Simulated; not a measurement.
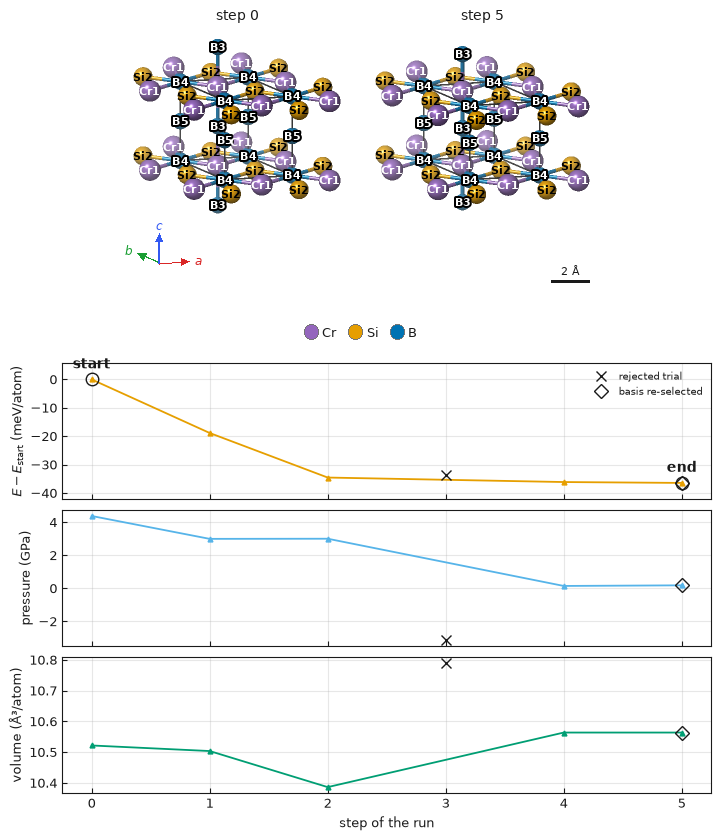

First and last geometry of a relaxation of crystalline CrSiB3 (a generated structure, set up in P-6m2) (coarse preliminary run), with the history of the run. The picture is a ball-and-stick view of the cell of the calculation, seen from a free direction.

Computed with an electronic-structure code, DFT PBE, scalar-relativistic, plane waves, PAW. Settings: plane-wave cutoff 420 eV; k-point mesh 6 × 6 × 4; occupations gaussian; smearing width 0.1 eV; collinear spin; cell and atoms relaxed; force threshold 0.04 eV/Å; at most 70 steps.

Question: What do the curves and the structures tell?

Answer: It converged. The atoms keep their places relative to the cell (all moves are under 0.005 Å). The volume changes by +0.4 %, with a = b 3.666 → 3.799 Å (+3.6 %), c 4.520 → 4.227 Å (−6.5 %). Some distances before and after: Cr1–B3 2.260 → 2.113 Å, Cr1–B4 2.117 → 2.193 Å, Si2–B4 2.117 → 2.193 Å, Cr1–Si2 2.117 → 2.193 Å. The space group stays P-6m2 (No. 187). Over 3 accepted moves (5 points after the start) the energy falls by 36.4 meV per atom. All forces vanish by symmetry, so only the cell relaxes. The pressure goes from 4.38 to 0.18 GPa. The line search rejected the trial step at point 3 of the run. The SCF was repeated once at an unchanged geometry on a basis and grid sized afresh for the cell, which shifted the energy by 0.3 meV per atom at most. The program noted that the starting moments weren't kept. Cost: 46 s on 1 thread of Arm Neoverse V1 (shared host), peak memory 0.35 GiB.
